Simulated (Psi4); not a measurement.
# CHBFO+ (SMILES [O+]#CBF): levels of theory compared

Aim: a comparison of 6 runs (HF/STO-3G, M06-2X/6-31G*, PBE0/def2-SVP, B3LYP/6-31G*, PBE/def2-TZVP, MP2/pcseg-1) of CHBFO+. 

The results are computed with Psi4 1.11.

3 further runs of the same task are left out: 3 set aside as unsound or not needed.

## 1. The molecule

CHBFO+: 5 atoms, total charge +1, spin state singlet. SMILES: `[O+]#CBF`. The shape is that of a GFN2-xTB optimisation.

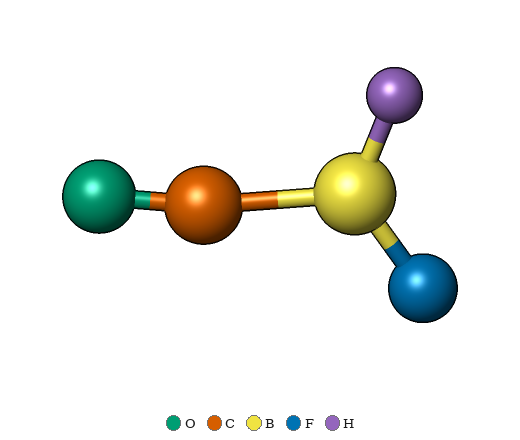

Viewed from a chosen angle; oxygen teal, carbon orange, boron yellow, fluorine blue, hydrogen purple.

## 2. A single-point energy at HF/STO-3G (run 1)

chbfo.json

```json
{
  "schema_name": "qcschema_input",
  "schema_version": 1,
  "molecule": {
    "schema_name": "qcschema_molecule",
    "schema_version": 2,
    "symbols": ["O", "C", "B", "F", "H"],
    "geometry": [0.93346801, -2.3018376, 3.00160318, 0.27731731, -1.17193255, 1.37821506, -0.2511635, 0.71924866, -0.91317236, -2.2949023, 0.53137209, -2.14765484, 1.33526158, 2.2231305, -1.31897214],
    "molecular_charge": 1,
    "molecular_multiplicity": 1,
    "fix_symmetry": "c1",
    "fix_com": true,
    "fix_orientation": true
  },
  "driver": "energy",
  "model": {
    "method": "hf",
    "basis": "STO-3G"
  },
  "keywords": {
    "puream": true,
    "e_convergence": 1e-09,
    "d_convergence": 1e-08,
    "scf_type": "pk",
    "scf_properties": ["LOWDIN_CHARGES", "MULLIKEN_CHARGES", "DIPOLE"]
  }
}
```

Launch:

```sh
psi4 --qcschema chbfo.json -n 1 --memory 1600MB
```

stdout:

```text
[...]
  Running in c1 symmetry.
[...]
  Nuclear repulsion =   88.964123079864905
[...]
  Multiplicity = 1
[...]
  Nalpha       = 14
  Nbeta        = 14
[...]
    Number of basis functions: 21
[...]
   @RHF iter   1:  -233.90351557602514   -1.65225e+00   2.11850e-02 DIIS/ADIIS
[...]
   @RHF iter  12:  -234.03650283772390   -5.68434e-13   3.28521e-09 DIIS
[...]
    Orbital Energies [Eh]
    ---------------------
    Doubly Occupied:
       1A    -26.348074     2A    -20.910655     3A    -11.588453
       4A     -7.834847     5A     -1.862302     6A     -1.849952
       7A     -1.133650     8A     -1.012128     9A     -0.948652
      10A     -0.940506    11A     -0.926038    12A     -0.874685
      13A     -0.827252    14A     -0.739956
[...]
  @RHF Final Energy:  -234.03650283772390
   => Energetics <=
    Nuclear Repulsion Energy =             88.9641230798649048
    One-Electron Energy =                -490.4069497929392014
    Two-Electron Energy =                 167.4063238753503811
    Total Energy =                       -234.0365028377239014
[...]
 Multipole Moments:
 ------------------------------------------------------------------------------------
     Multipole            Electronic (a.u.)      Nuclear  (a.u.)        Total (a.u.)
 ------------------------------------------------------------------------------------
 L = 1.  Multiply by 2.5417464519 to convert [e a0] to [Debye]
 Dipole X            :         11.5452981          -11.4430287            0.1022694
 Dipole Y            :         14.3192178          -14.8445735           -0.5253557
 Dipole Z            :         -6.4709209            7.0683883            0.5974674
 Magnitude           :                                                    0.8021377
[...]
  Mulliken Charges: (a.u.)
   Center  Symbol    Alpha    Beta     Spin     Total
       1     O     3.97356  3.97356  0.00000  0.05289
       2     C     2.79268  2.79268  0.00000  0.41464
       3     B     2.22760  2.22760  0.00000  0.54480
       4     F     4.53381  4.53381  0.00000 -0.06762
       5     H     0.47236  0.47236  0.00000  0.05529
   Total alpha = 14.00000, Total beta = 14.00000, Total charge =  1.00000
  Lowdin Charges: (a.u.)
   Center  Symbol    Alpha    Beta     Spin     Total
       1     O     3.89225  3.89225  0.00000  0.21549
[...]
```

The result, in JSON:

```text
{
 "driver": "energy",
 "model": {
  "method": "hf",
  "basis": "STO-3G"
 },
 "success": true,
 "return_result": -234.0365028377239,
 "properties": {
  "calcinfo_nbasis": 21,
  "calcinfo_nmo": 21,
  "calcinfo_nalpha": 14,
  "calcinfo_nbeta": 14,
  "calcinfo_natom": 5,
  "nuclear_repulsion_energy": 88.9641230798649,
  "return_energy": -234.0365028377239,
  "scf_one_electron_energy": -490.4069497929392,
  "scf_two_electron_energy": 167.40632387535038,
  "scf_dipole_moment": [0.1022694411850118, -0.5253556694058581, 0.5974674148904322],
  "scf_total_energy": -234.0365028377239,
  "scf_iterations": 12
 }
}
```

It took 1.4 s on 1 thread of Intel Xeon 6975P-C (Granite Rapids), shared host; peak memory 0.18 GiB.

## 3. Energy and forces at M06-2X/6-31G(d) (spherical functions) (run 2)

run.py

```python
import psi4

psi4.set_memory('1600 MB')
psi4.set_num_threads(1)
psi4.core.set_output_file('output.dat', False)

m = psi4.geometry("""
1 1
O      0.93346801    -2.30183760     3.00160318
C      0.27731731    -1.17193255     1.37821506
B     -0.25116350     0.71924866    -0.91317236
F     -2.29490230     0.53137209    -2.14765484
H      1.33526158     2.22313050    -1.31897214
units au
symmetry c1
""")

options = {'basis': '6-31G*', 'reference': 'rks', 'puream': True, 'e_convergence': 1e-09, 'd_convergence': 1e-08, 'scf_type': 'pk', 'dft_radial_points': 99, 'dft_spherical_points': 590}
psi4.set_options(options)

e_tot, wfn = psi4.gradient('M06-2X', return_wfn=True)
psi4.oeprop(wfn, 'WIBERG_LOWDIN_INDICES', 'DIPOLE', 'QUADRUPOLE')
print('gradient / Eh bohr^-1')
print(e_tot.np.round(6))
print(f'energy = {wfn.energy():.10f} Eh')
```

Launch:

```sh
python run.py
```

output.dat:

```text
[...]
  Running in c1 symmetry.
[...]
  Nuclear repulsion =   88.964123079864905
[...]
  Multiplicity = 1
[...]
  Nalpha       = 14
  Nbeta        = 14
[...]
    Number of basis functions: 58
[...]
   @RKS iter   1:  -238.17866588788132   -2.89450e-01   6.10386e-03 DIIS/ADIIS
[...]
   @RKS iter  10:  -238.23102013027284   -1.63993e-11   9.76570e-09 DIIS
[...]
  @RKS Final Energy:  -238.23102013027284
   => Energetics <=
    Nuclear Repulsion Energy =             88.9641230798649048
    One-Electron Energy =                -494.4863319419127947
    Two-Electron Energy =                 180.9660680315919876
    DFT Exchange-Correlation Energy =     -13.6748792998169559
    Empirical Dispersion Energy =           0.0000000000000000
    VV10 Nonlocal Energy =                  0.0000000000000000
    Total Energy =                       -238.2310201302728387
[...]
  -Total Gradient:
     Atom            X                  Y                   Z
    ------   -----------------  -----------------  -----------------
       1       -0.007143419297     0.015912114459    -0.021190967326
       2        0.003444347975     0.004317242969    -0.001958996363
       3       -0.002281482529    -0.030038435720     0.028540782302
       4        0.011495348966     0.008809288488    -0.000705467370
       5       -0.005558734075     0.000951112238    -0.004661392393
[...]
 Multipole Moments:
 ------------------------------------------------------------------------------------
     Multipole            Electronic (a.u.)      Nuclear  (a.u.)        Total (a.u.)
 ------------------------------------------------------------------------------------
 L = 1.  Multiply by 2.5417464519 to convert [e a0] to [Debye]
 Dipole X            :         -1.0279847            1.7080377            0.6800530
 Dipole Y            :         -0.1249798            0.2065680            0.0815883
 Dipole Z            :         -0.6071513            0.9921121            0.3849608
 Magnitude           :                                                    0.7856994
 L = 2.  Multiply by 1.3450342976 to convert [e a0^2] to [Debye ang]
 Quadrupole XX       :        -65.6432713           52.5151848          -13.1280865
 Quadrupole XY       :         33.6482314          -33.8946370           -0.2464056
[...]
```

The script printed:

```text
gradient / Eh bohr^-1
[[-0.007143  0.015912 -0.021191]
 [ 0.003444  0.004317 -0.001959]
 [-0.002281 -0.030038  0.028541]
 [ 0.011495  0.008809 -0.000705]
 [-0.005559  0.000951 -0.004661]]
energy = -238.2310201303 Eh
```

Wall time 9.9 s (1 thread of Intel Xeon 6975P-C (Granite Rapids), shared host); peak memory 1.2 GiB.

Run 3 isn't shown in full; the table further down has it.

## 4. The energy at B3LYP/6-31G(d) (Cartesian functions) (run 4)

job.json

```json
{
 "schema_name": "qcschema_input",
 "schema_version": 1,
 "molecule": {
  "schema_name": "qcschema_molecule",
  "schema_version": 2,
  "symbols": ["O", "C", "B", "F", "H"],
  "geometry": [0.93346801, -2.3018376, 3.00160318, 0.27731731, -1.17193255, 1.37821506, -0.2511635, 0.71924866, -0.91317236, -2.2949023, 0.53137209, -2.14765484, 1.33526158, 2.2231305, -1.31897214],
  "molecular_charge": 1,
  "molecular_multiplicity": 1,
  "fix_symmetry": "c1"
 },
 "driver": "energy",
 "model": {
  "method": "b3lyp",
  "basis": "6-31G*"
 },
 "keywords": {
  "reference": "rks",
  "puream": false,
  "e_convergence": 1e-09,
  "d_convergence": 1e-08,
  "scf_type": "pk",
  "dft_radial_points": 99,
  "dft_spherical_points": 590,
  "scf_properties": ["LOWDIN_CHARGES", "MULLIKEN_CHARGES", "DIPOLE"]
 }
}
```

Launch:

```sh
psi4 --qcschema job.json -n 1 --memory 1600MB
```

stdout:

```text
[...]
  Running in c1 symmetry.
[...]
  Nuclear repulsion =   88.964123079864905
[...]
  Multiplicity = 1
[...]
  Nalpha       = 14
  Nbeta        = 14
[...]
    Number of basis functions: 62
[...]
   @RKS iter   1:  -238.26677943037726   -1.47082e-01   6.44186e-03 DIIS/ADIIS
[...]
   @RKS iter  10:  -238.32312170841092   -9.37916e-12   7.00624e-09 DIIS
[...]
    Orbital Energies [Eh]
    ---------------------
    Doubly Occupied:
       1A    -24.999708     2A    -19.595171     3A    -10.654469
       4A     -7.133223     5A     -1.507853     6A     -1.500935
       7A     -0.942648     8A     -0.845069     9A     -0.807193
      10A     -0.797304    11A     -0.796178    12A     -0.744173
      13A     -0.734056    14A     -0.635629
[...]
  @RKS Final Energy:  -238.32312170841092
   => Energetics <=
    Nuclear Repulsion Energy =             88.9641230798649048
    One-Electron Energy =                -494.6121055427479973
    Two-Electron Energy =                 190.3913531753985353
    DFT Exchange-Correlation Energy =     -23.0664924209263766
    Empirical Dispersion Energy =           0.0000000000000000
    VV10 Nonlocal Energy =                  0.0000000000000000
    Total Energy =                       -238.3231217084109232
[...]
 Multipole Moments:
 ------------------------------------------------------------------------------------
     Multipole            Electronic (a.u.)      Nuclear  (a.u.)        Total (a.u.)
 ------------------------------------------------------------------------------------
 L = 1.  Multiply by 2.5417464519 to convert [e a0] to [Debye]
 Dipole X            :         -1.0625812            1.7080377            0.6454565
 Dipole Y            :         -0.1327805            0.2065680            0.0737876
 Dipole Z            :         -0.6231553            0.9921121            0.3689568
 Magnitude           :                                                    0.7471197
[...]
  Mulliken Charges: (a.u.)
   Center  Symbol    Alpha    Beta     Spin     Total
       1     O     4.00829  4.00829  0.00000 -0.01659
       2     C     2.75219  2.75219  0.00000  0.49562
       3     B     2.28462  2.28462  0.00000  0.43077
       4     F     4.52003  4.52003  0.00000 -0.04005
       5     H     0.43487  0.43487  0.00000  0.13025
   Total alpha = 14.00000, Total beta = 14.00000, Total charge =  1.00000
  Lowdin Charges: (a.u.)
   Center  Symbol    Alpha    Beta     Spin     Total
       1     O     3.87916  3.87916  0.00000  0.24167
[...]
```

The result, in JSON:

```text
{
 "driver": "energy",
 "model": {
  "method": "b3lyp",
  "basis": "6-31G*"
 },
 "success": true,
 "return_result": -238.32312170841092,
 "properties": {
  "calcinfo_nbasis": 62,
  "calcinfo_nmo": 62,
  "calcinfo_nalpha": 14,
  "calcinfo_nbeta": 14,
  "calcinfo_natom": 5,
  "nuclear_repulsion_energy": 88.9641230798649,
  "return_energy": -238.32312170841092,
  "scf_one_electron_energy": -494.612105542748,
  "scf_two_electron_energy": 190.39135317539854,
  "scf_xc_energy": -23.066492420926377,
  "scf_dipole_moment": [0.6454564902527087, 0.07378755744091103, 0.36895683328534634],
  "scf_total_energy": -238.32312170841092,
  "scf_iterations": 10
 }
}
```

Run time: 5.7 s. Hardware: 1 thread of Intel Xeon 6975P-C (Granite Rapids), shared host; peak memory 0.68 GiB.

Run 5 isn't shown in full; the table further down has it.

## 5. A single-point energy at MP2/pcseg-1 (run 6)

input.inp

```
memory 1600 MB

molecule molecule1 {
  1 1
  O      0.493970    -1.218080     1.588380
  C      0.146750    -0.620160     0.729320
  B     -0.132910     0.380610    -0.483230
  F     -1.214410     0.281190    -1.136490
  H      0.706590     1.176430    -0.697970
  symmetry c1
}

set puream true
set e_convergence 1e-09
set d_convergence 1e-08
set scf_type pk
set num_frozen_docc 4
set mp2_type conv

energy_value, wavefunction = energy("mp2/pcseg-1", return_wfn=True)
```

Launch:

```sh
psi4 -i input.inp -o input.out -n 1
```

input.out:

```text
[...]
  Running in c1 symmetry.
[...]
  Nuclear repulsion =   88.964122946077723
[...]
  Multiplicity = 1
[...]
  Nalpha       = 14
  Nbeta        = 14
[...]
    Number of basis functions: 61
[...]
   @RHF iter   1:  -237.02692161327158   -6.85344e-01   6.66851e-03 DIIS/ADIIS
[...]
   @RHF iter  12:  -237.10536089289411   -1.61720e-11   9.38786e-09 DIIS
[...]
    Orbital Energies [Eh]
    ---------------------
    Doubly Occupied:
       1A    -26.562513     2A    -20.989942     3A    -11.707143
       4A     -7.993600     5A     -1.915818     6A     -1.865103
       7A     -1.179703     8A     -1.082509     9A     -1.031700
      10A     -0.985985    11A     -0.965413    12A     -0.949921
      13A     -0.944456    14A     -0.811125
[...]
  @RHF Final Energy:  -237.10536089289411
   => Energetics <=
    Nuclear Repulsion Energy =             88.9641229460777225
    One-Electron Energy =                -494.1691065869737258
    Two-Electron Energy =                 168.0996227480018774
    Total Energy =                       -237.1053608928941117
[...]
 Multipole Moments:
 ------------------------------------------------------------------------------------
     Multipole            Electronic (a.u.)      Nuclear  (a.u.)        Total (a.u.)
 ------------------------------------------------------------------------------------
 L = 1.  Multiply by 2.5417464519 to convert [e a0] to [Debye]
 Dipole X            :         -0.9319307            1.7080377            0.7761070
 Dipole Y            :         -0.0460852            0.2065680            0.1604828
 Dipole Z            :         -0.6226876            0.9921121            0.3694245
 Magnitude           :                                                    0.8743976
[...]
	SCS-MP2 Total Energy (a.u.)        :  -237.63798573133778
	SOS-MP2 Total Energy (a.u.)        :  -237.58951191567058
	SCSN-MP2 Total Energy (a.u.)       :  -237.36130263961684
[...]
	SOS-PI-MP2 Total Energy (a.u.)     :  -237.67020375279998
[...]
	MP2 Total Energy (a.u.)            :  -237.65424152554272
[...]
```

Wall time 2 s (1 thread of Intel Xeon 6975P-C (Granite Rapids), shared host); peak memory 0.24 GiB.

## 6. The series

| run | level | task | integration grid | energy (Eh) | HOMO energy (eV) | LUMO energy (eV) | HOMO–LUMO gap (eV) | wall time |
| --- | --- | --- | --- | --- | --- | --- | --- | --- |
| 1 | HF/STO-3G | energy | – | -234.036503 | -20.14 | -4.13 | 16.00 | 1.4 s |
| 2 | M06-2X/6-31G* (spherical functions) | gradient | 99 radial × 590 angular | -238.231020 | -19.16 | -9.37 | 9.79 | 9.9 s |
| 3 | PBE0/def2-SVP | gradient | 99 radial × 590 angular | -237.879819 | -17.62 | -10.73 | 6.89 | 7.5 s |
| 4 | B3LYP/6-31G* (Cartesian functions) | energy | 99 radial × 590 angular | -238.323122 | -17.30 | -10.82 | 6.48 | 5.7 s |
| 5 | PBE/def2-TZVP | energy | 99 radial × 590 angular | -238.161742 | -15.91 | -11.76 | 4.16 | 14 s |
| 6 | MP2/pcseg-1 | energy | – | -237.654242 | -22.07 | -6.60 | 15.47 | 2 s |

## 7. Outcome

| quantity | value |
| --- | --- |
| run 6: total energy | -237.65424 Eh |
| run 6: HOMO energy (Hartree–Fock orbitals) | -22.07 eV |
| run 6: LUMO energy (Hartree–Fock orbitals) | -6.60 eV |
| run 6: HOMO–LUMO gap (Hartree–Fock orbitals) | 15.47 eV |
| run 6: correlation energy (4 core orbitals frozen) | -548.9 mEh |

In words: Over runs 1, 2, 3, 4, 5 the HOMO–LUMO gap runs from 4.16 eV (PBE/def2-TZVP) to 16.00 eV (HF/STO-3G). The two ends differ in method and basis. Totals of different functionals can't be ranked against each other. In run 1 the basis is minimal, so the values are rough. All runs together took 40 s, the longest 14 s.
